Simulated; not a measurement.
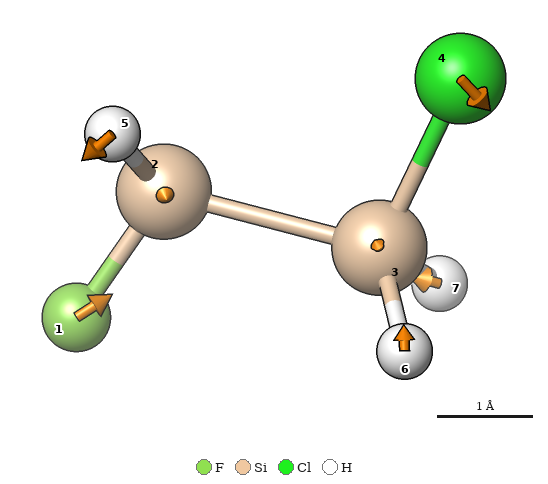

This is a relaxation of Si$_{2}$H$_{3}$ClF (multiplicity 2). The starting structure is drawn; orange arrows show the displacements, 10 times their true length. The two geometries are superimposed by the best rigid fit.

Style: ball-and-stick. Shown at a tilt.

The start comes from PBE-D4/def2-SVP.

Theory: UKS PBE0-D4/def2-TZVP. Set-up: force threshold 0.005 eV/Å; at most 150 steps.

Question: What did the optimiser do to the structure, and how much energy did it gain?

Answer: The energy falls by 4.77 kJ/mol in 9 geometry steps. The largest force component goes from 1.1 to 0.0014 eV/Å. The forces were under the threshold at step 6 (counted from 0), but the run went on from there. Cl4 moves most after the best rigid fit: 0.053 Å. By element the largest moves are Cl 0.053 Å, H 0.047 Å, F 0.047 Å, Si 0.020 Å. Some distances before and after: F1–Si2 1.652 → 1.610 Å, Si3–Cl4 2.093 → 2.062 Å, Si2–H5 1.514 → 1.492 Å, Si3–H7 1.502 → 1.483 Å.

Time and hardware: the PBE0-D4/def2-TZVP relaxation behind this (7 atoms in its input) took 85 s of wall time on 4 threads (processor not recorded). The program was a development build.
